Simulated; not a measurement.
**C2H8O2Sn (SMILES C[CH2][Sn-]([OH])[OH2+]): density, localisation and related maps**

```yaml
atoms:
  - { symbol: C, position_ang: [-0.3091, 2.9532, 1.1883] }
  - { symbol: C, position_ang: [-0.4146, 1.5087, 1.6827] }
  - { symbol: O, position_ang: [-1.8779, -1.2274, 1.1464] }
  - { symbol: O, position_ang: [-2.3093, 0.4729, -0.7116] }
  - { symbol: Sn, position_ang: [-2.5194, 0.6989, 1.7026] }
  - { symbol: H, position_ang: [-0.8946, 3.6446, 1.8185] }
  - { symbol: H, position_ang: [-0.6944, 3.0654, 0.1587] }
  - { symbol: H, position_ang: [0.7293, 3.3299, 1.1801] }
  - { symbol: H, position_ang: [-0.0083, 1.4199, 2.7070] }
  - { symbol: H, position_ang: [0.1826, 0.8244, 1.0520] }
  - { symbol: H, position_ang: [-0.9499, -1.3970, 1.3652] }
  - { symbol: H, position_ang: [-2.0266, -0.4308, -0.3773] }
  - { symbol: H, position_ang: [-1.5060, 0.8890, -1.0596] }
```

Geometry: B3LYP-D3(BJ)/def2-SVP; core potentials replace the inner electrons of Sn.

Computed with an electronic-structure code, isolated molecule in a Gaussian basis; Kohn-Sham density functional theory, functional PBE0.

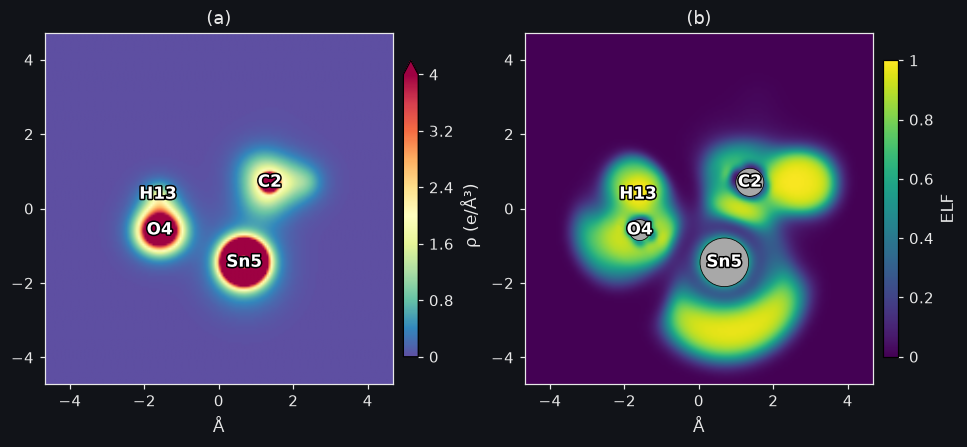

Figure 1. (a) electron density; (b) ELF on the plane of atoms C2, Sn5 and O4. Grey discs cover the atomic cores in the ELF map.

Question: Read the bonding off the picture.

Answer: Atoms in the plane: C, O, Sn and H.
C–Sn (2.26 Å): ρ is about 0.59 e/Å³ halfway; the ELF peaks at about 0.90 in the valence shell of C, 0.7 Å from its nucleus, and drops to about 0.15 between the two atoms.
O–H (0.97 Å): ρ is about 3.7 e/Å³ halfway; the ELF climbs to about 1 towards the hydrogen, as it does in any bond to H (a covalent bond by its length).
Sn–O (2.43 Å): the density is about 0.27 e/Å³ at the midpoint; the ELF peaks at about 0.90 in the valence shell of O, 0.6 Å from its nucleus, and drops to about 0.10 between the two atoms.
The ELF also peaks beside O4, away from the bonds: lone-pair regions.

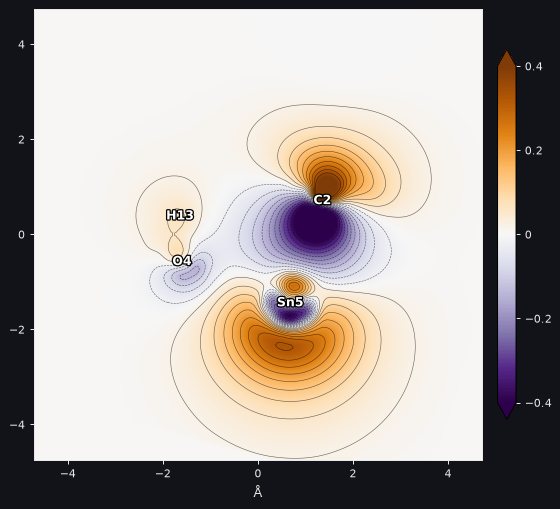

Figure 2. One frontier orbital on the plane of atoms C2, Sn5 and O4 (values in Å⁻³ᐟ²; the overall sign is arbitrary).

Question: Which orbital is it: HOMO or LUMO?

Answer: The HOMO, at −6.13 eV. By Hirshfeld shares it lies mainly on Sn5 (about 55 %) and C2 (about 30 %).

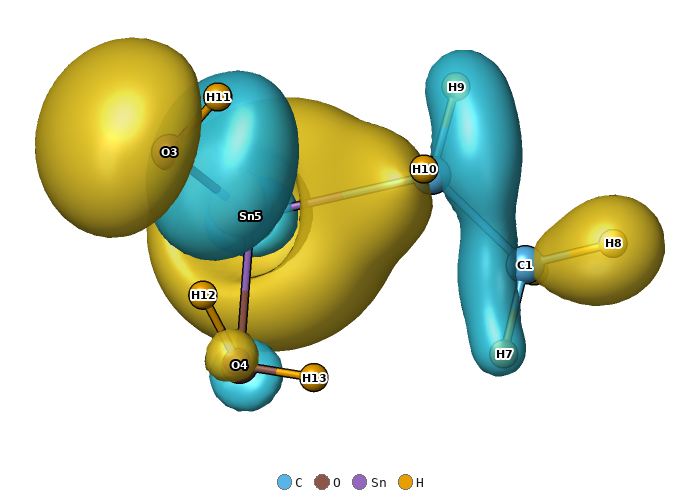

Figure 3. The HOMO−1 at ±0.08 Å⁻³ᐟ² (yellow and cyan are the two phases), seen at a tilt.

Question: What is the character of this orbital?

Answer: Its weight (Hirshfeld) is mainly on O3 (about 55 %), Sn5 (about 25 %) and C2 (about 5 %). Its energy is −8.23 eV.

The run behind this (13 atoms in its input) needed 6.3 s on 2 threads of Arm Neoverse V2. The command was `dft run input.yaml --threads 2 --pin off --max-ram 4350MiB --events-out events.jsonl --progress --plain --runs-dir runs`. The host was shared, so the time is rough. The program was a development build.
